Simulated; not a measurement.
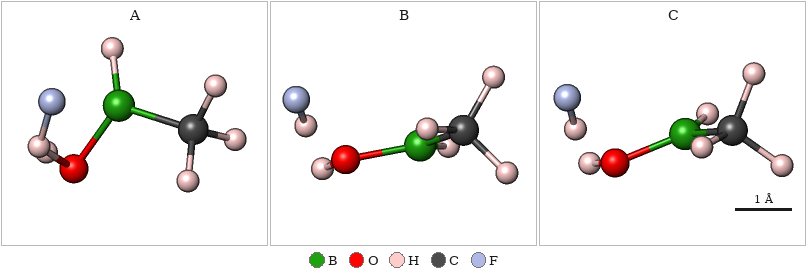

3 geometries from a converged minimum-energy path of CH$_{6}$BFO, shuffled. Style: ball-and-stick. Shown from a free direction.

Method: RKS PBE/def2-SVP. Set-up: 7 movable images; climbing image; force threshold 0.05 eV/Å; iteration limit 60; starting path through a guess of the saddle point.

Question: One of them is the converged climbing image. Which?

Answer: A. In order along the path, whose images run from 0 to 8: B (image 1, +0.02 eV), C (image 2, +0.05 eV), A (image 6, +0.44 eV). Breaking: B–O (1.38 → 1.83 Å), F–H (0.95 → 2.20 Å). Forming: B–F (3.40 → 1.39 Å), H–O (1.71 → 0.98 Å).

Time and hardware: of two timed runs behind this, the shorter took 51 s of wall time and the longer 2.6 min, on 2 threads of Intel Xeon Platinum 8259CL (Skylake/Cascade Lake). Shared hosts; development build.
